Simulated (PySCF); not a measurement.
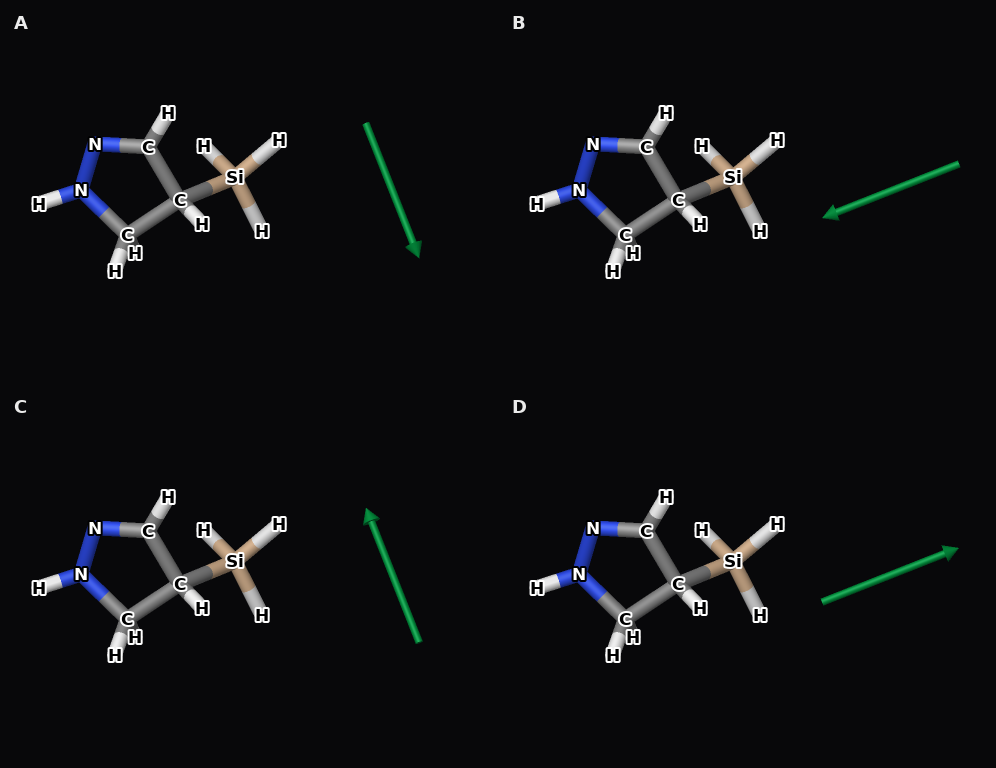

The same molecule four times, each with an arrow. The computed structure is the end point of a GFN2-xTB optimisation. No frequency run is at hand to confirm it as a minimum. Properties computed with PBE0/pcSseg-1, gas phase (PySCF 2.14.0).

Which arrow points along the dipole moment, from the negative to the positive end?

Answer. A. The dipole moment is 2.31 D.

The geometry is semi-empirical. Around Si such bond lengths and angles can be off by a tenth of an ångström or more and by several degrees, and values that hang on the shape move with them.

Time and hardware: the PBE0/pcSseg-1 NMR shielding run behind this (14 atoms in its input) needed 29 s on one thread of Arm Neoverse N1, with a peak memory of 0.71 GiB. The host was shared with other jobs.
